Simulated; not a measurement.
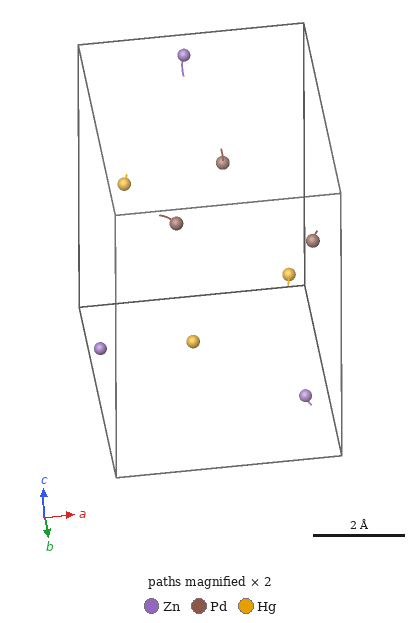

First-principles dynamics of an amorphous cell of composition ZnHgPd (9 atoms in the cell), 60 fs long. Lines trace each atom's path, in the colour of its element; spheres stand at the starting positions. The excursions are magnified 2 times. Seen from a free direction in the simulation cell.

Level of theory: DFT, PAW plane waves, PBE. Run with plane-wave cutoff 420 eV; k-point mesh 3 × 3 × 3; Fermi-Dirac smearing 0.05 eV; Nosé-Hoover thermostat (NVT); set temperature 600 K; time step 1 fs.

Describe the motion.

Answer. Root-mean-square distances from the starting positions over the second half, with the common drift of all atoms taken out: Pd 0.20 Å, Zn 0.15 Å, Hg 0.12 Å. The run lasts only 60 fs, too short to tell vibration from diffusion. The mean temperature in the second half is 684 K (standard deviation 37 K). The potential energy still changes at the end, so equilibrium isn't shown. The potential energy in the second half lies on average 9.8 meV per atom below the first frame.

Limits of the set-up: the k-point mesh may be coarse for a cell with partly filled bands; the periodic images lie only 5.1 Å apart, so the values are limited by the cell's size.

The run took 7.9 min on 2 threads of Arm Neoverse V1, with other jobs on the host, peak memory 0.73 GiB.
